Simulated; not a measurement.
# Cl2H4SSn: the cost of one run

All numbers below are computed with an electronic-structure code (RKS PBE0/def2-SVP).

## (1) The system as given

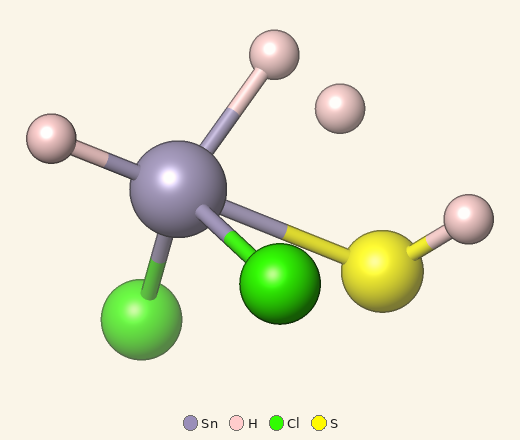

Start, viewed from a chosen angle; tin purple, hydrogen pink, chlorine green, sulfur yellow.

Structure file:

```xyz
8

Sn    0.0000    0.0000    0.0000
H     0.0000    0.0000    2.0900
Cl    2.2726    0.0000   -0.8025
Cl   -1.1351    1.9666   -0.8025
H    -0.8195   -1.4198   -0.5794
S     1.4370    2.1671    0.8640
H     2.5139    1.7322    1.6457
H     0.5700    0.8596    2.1012
```

## (2) Pulling towards end A

Springs on the bonds that form and break draw the guess towards this end; the thresholds are loose.

File input.yaml:

```yaml
crystal:
  periodic: [false, false, false]
  atoms:
    - { symbol: Sn, position_ang: [0.0, 0.0, 0.0] }
    - { symbol: H, position_ang: [0.0, 0.0, 2.09] }
    - { symbol: Cl, position_ang: [2.2726, 0.0, -0.8025] }
    - { symbol: Cl, position_ang: [-1.1351, 1.9666, -0.8025] }
    - { symbol: H, position_ang: [-0.8195, -1.4198, -0.5794] }
    - { symbol: S, position_ang: [1.437, 2.1671, 0.864] }
    - { symbol: H, position_ang: [2.5139, 1.7322, 1.6457] }
    - { symbol: H, position_ang: [0.57, 0.8596, 2.1012] }
basis:
  gaussian: { orbitals: def2-SVP }
hamiltonian:
  xc: pbe0
relax:
  f_tol: 0.15
  max_steps: 25
  restrain:
    - { distance: [0, 5], at: 3.64, k: 30.0 }
    - { distance: [7, 1], at: 1.86, k: 30.0 }
    - { distance: [0, 1], at: 1.74, k: 30.0 }
    - { distance: [7, 5], at: 1.4, k: 30.0 }
```

Started as:

```sh
$ dft run input.yaml --threads 2 --pin off --max-ram 3072MiB --backend cpu --events-out ev --progress --plain --runs-dir out
```

Q: Estimate wall time and peak memory on 2 threads of Arm Neoverse V1, shared host.

About 29 s, with a peak of 0.25 GiB.
